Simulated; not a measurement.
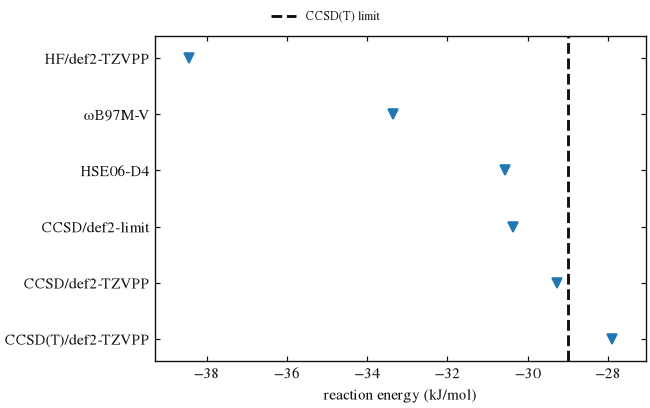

Electronic reaction energy of CH₅ClGeO ([CH3][GeH]([OH])[Cl]) + HF (F) → CH₄ClFGe ([CH3][GeH]([F])[Cl]) + H₂O (O) (SMILES in brackets) at several levels (functionals in def2-TZVPP unless a basis is named), isolated molecules at PBE0-D4 triple-zeta geometries, minima by their frequencies, no zero-point or thermal terms. The line is frozen-core CCSD(T) at the basis limit (MP2 extrapolated from triple and quadruple zeta, plus CCSD(T) less MP2 in a smaller set). The distance of CCSD/def2-TZVPP and CCSD(T)/def2-TZVPP to the limit includes basis error.

**Which level comes closest to the line (CCSD(T) limit), and which misses most?**

Closest CCSD/def2-TZVPP (−29.3 kJ/mol), against −29.0 kJ/mol; farthest HF/def2-TZVPP (−38.4 kJ/mol).

**What range do the values span, the line included?**

From −38.4 kJ/mol (HF/def2-TZVPP) to −27.9 kJ/mol (CCSD(T)/def2-TZVPP).

Caveats: no scalar relativity up to krypton; outer-core shells are correlated without core-valence functions, which makes the correlated values less sure.
